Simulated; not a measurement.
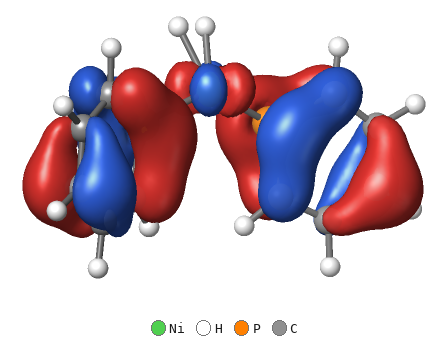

The picture shows: C₁₀H₁₂NiP₂ (triplet). The HOMO−1 (α) at ±0.08 Å⁻³ᐟ² (blue and red are the two phases), seen at an oblique angle.

Geometry: PBE-D4/def2-SVP.

Computed with UKS PBE0-D4/def2-SVP.

```yaml
atoms:
  - { symbol: Ni, position_ang: [0.7637, 0.8315, 0.8874] }
  - { symbol: H, position_ang: [2.0655, 1.5800, 1.5740] }
  - { symbol: H, position_ang: [1.4579, 2.1826, 1.5345] }
  - { symbol: P, position_ang: [-0.9231, 1.9249, 0.0867] }
  - { symbol: C, position_ang: [-1.9886, 3.0855, 0.8712] }
  - { symbol: C, position_ang: [-3.2825, 3.3528, 0.4275] }
  - { symbol: C, position_ang: [-3.8944, 2.7174, -0.6751] }
  - { symbol: C, position_ang: [-3.2350, 1.7340, -1.4448] }
  - { symbol: C, position_ang: [-1.9341, 1.2924, -1.2114] }
  - { symbol: H, position_ang: [-1.5918, 3.6282, 1.7441] }
  - { symbol: H, position_ang: [-3.8687, 4.1103, 0.9766] }
  - { symbol: H, position_ang: [-4.9236, 2.9984, -0.9442] }
  - { symbol: H, position_ang: [-3.7849, 1.2853, -2.2900] }
  - { symbol: H, position_ang: [-1.4920, 0.5224, -1.8642] }
  - { symbol: P, position_ang: [1.9010, -0.9212, 0.3245] }
  - { symbol: C, position_ang: [1.3861, -2.0186, -0.9552] }
  - { symbol: C, position_ang: [1.8322, -3.3354, -1.0515] }
  - { symbol: C, position_ang: [2.7282, -3.9431, -0.1447] }
  - { symbol: C, position_ang: [3.2611, -3.2571, 0.9686] }
  - { symbol: C, position_ang: [2.9676, -1.9336, 1.2917] }
  - { symbol: H, position_ang: [0.6896, -1.6198, -1.7104] }
  - { symbol: H, position_ang: [1.4621, -3.9416, -1.8962] }
  - { symbol: H, position_ang: [3.0216, -4.9903, -0.3117] }
  - { symbol: H, position_ang: [3.9546, -3.8065, 1.6291] }
  - { symbol: H, position_ang: [3.4274, -1.4782, 2.1833] }
```

> Where does this orbital lie, and at what energy?

It lies mainly on Ni1 (about 15 %), P4 (about 15 %), P15 (about 15 %), C7 (about 10 %) and C18 (about 10 %). Its energy is −6.78 eV.

Time and hardware: the PBE0-D4/def2-SVP single point behind this (25 atoms in its input) took 21 s of wall time on 6 threads of Intel Xeon at 2.7 GHz. Launch command: `dft run in.yaml --threads 6 --pin off --events-out ev --progress --plain --max-ram 7833MiB`. The host was shared, and the program was a development build.
